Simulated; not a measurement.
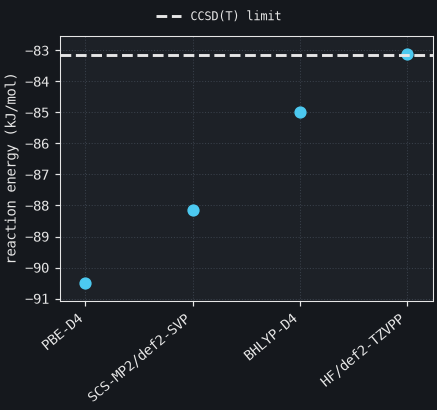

Electronic reaction energy of C₃H₉BS (CC(C)BS) + CH₄S (CS) → CH₅BS₂ (CSBS) + C₃H₈ (CCC) (SMILES in brackets) at several levels (functionals in def2-TZVPP unless a basis is named), isolated molecules at PBE0-D4 triple-zeta geometries, minima by their frequencies, no zero-point or thermal terms. The line is frozen-core CCSD(T) at the basis limit (MP2 extrapolated from triple and quadruple zeta, plus CCSD(T) less MP2 in a smaller set). The distance of SCS-MP2/def2-SVP to the limit includes basis error.

Q: What range do the values span, the line included?

A: From −90.5 kJ/mol (PBE-D4) to −83.1 kJ/mol (HF/def2-TZVPP).

Q: Give the values.

A:
```tsv
level	kJ/mol	less CCSD(T) limit
PBE-D4	−90.5	−7.4
SCS-MP2/def2-SVP	−88.1	−5.0
BHLYP-D4	−85.0	−1.9
HF/def2-TZVPP	−83.1	0.0
CCSD(T) limit	−83.1	0.0
```

Caveats: one conformer of each flexible molecule.
